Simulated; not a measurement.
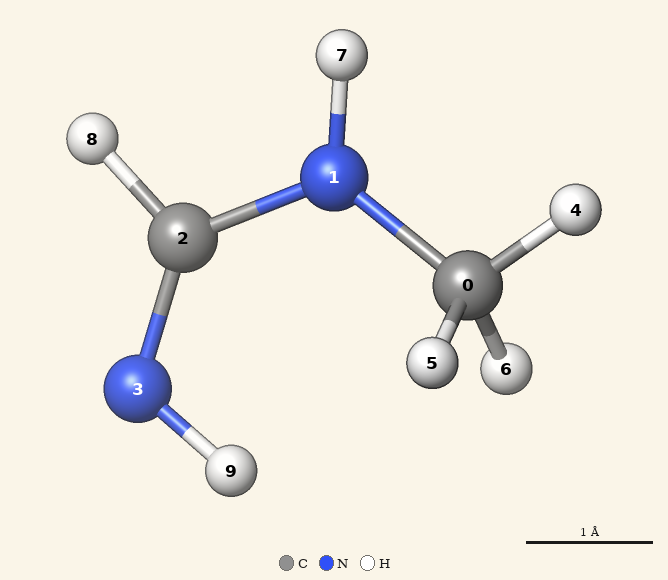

The picture shows the input geometry. Atoms are numbered from 0, in the order of the input.

Input file:

```yaml
crystal:
  periodic: [false, false, false]
  atoms:
    - {symbol: C, position_ang: [-0.854117, 0.291997, -0.737045]}
    - {symbol: N, position_ang: [-0.278878, -0.663791, 0.167394]}
    - {symbol: C, position_ang: [0.895147, -0.433315, 0.817413]}
    - {symbol: N, position_ang: [1.702384, 0.539178, 0.682674]}
    - {symbol: H, position_ang: [-1.792789, -0.100887, -1.125440]}
    - {symbol: H, position_ang: [-1.056389, 1.254290, -0.250641]}
    - {symbol: H, position_ang: [-0.189967, 0.474376, -1.587802]}
    - {symbol: H, position_ang: [-0.858987, -1.408081, 0.508213]}
    - {symbol: H, position_ang: [1.147368, -1.223684, 1.527776]}
    - {symbol: H, position_ang: [1.369329, 1.218718, 0.000257]}
basis:
  gaussian: {orbitals: def2-SVP}
hamiltonian: {xc: {name: revPBE}}
md: {timestep: 0.5 fs, n_steps: 20, ensemble: nvt_nose_hoover, temperature: 500, initial_velocities: maxwell_boltzmann, seed: 426}
```

Command:

```sh
dft run in.yaml --threads 2 --pin off --events-out ev --progress --plain --max-ram 4352MiB
```

What the program printed (its end):

```
mean field -5145.88728756 eV, -189.1078698100 hartree, gradient 1.2e-5 eV, S^2 0.000000; 1 other end points of the search recorded, 0 dependent functions left out
the calculation of the forces begins
reference -5145.88732402 eV, -189.1078711501 hartree; 16, 16 occupied and 70, 70 virtual orbitals, 1008 factors
md step    20: t =    10.00 fs  T =   290.3 K  F+E_penalty+E_count = -5145.88728756 eV  E_kin = 0.300189 eV  conserved = -5145.58786152 eV  (51 SCF iters)
Total energy: -5145.88732402 eV, -189.1078711501 hartree
Atom 0 at    -0.866503     0.298849    -0.755553 Å, force     1.236400     0.991505     0.336778 eV/Å
Atom 1 at    -0.311286    -0.669595     0.183463 Å, force     0.360225     0.501962     0.985632 eV/Å
Atom 2 at     0.903212    -0.446084     0.879504 Å, force     0.208360     1.095224    -2.245150 eV/Å
Atom 3 at     1.733984     0.562862     0.654161 Å, force    -1.345755    -1.759427     1.384961 eV/Å
Atom 4 at    -1.842280     0.012616    -1.156210 Å, force    -0.325600    -0.352862    -0.026785 eV/Å
Atom 5 at    -0.979347     1.349665    -0.291417 Å, force     0.038186    -1.084857    -0.277820 eV/Å
Atom 6 at    -0.135345     0.424723    -1.601579 Å, force    -0.409632     0.114007    -0.054511 eV/Å
Atom 7 at    -0.707758    -1.604130     0.228888 Å, force    -0.198378    -0.057910     0.085023 eV/Å
Atom 8 at     1.175071    -1.301484     1.497816 Å, force     0.271527    -0.348345     0.514512 eV/Å
Atom 9 at     1.170929     1.155386     0.048472 Å, force     0.164668     0.900704    -0.702640 eV/Å
Dipole moment:    -0.685705    -0.325879    -0.267967 e Å
```

The calculation finished and met its thresholds.

Time and hardware: the calculation behind this (10 atoms in its input) took 24 s of wall time on 2 threads of Arm Neoverse V2. The host was shared, and the program was a development build.
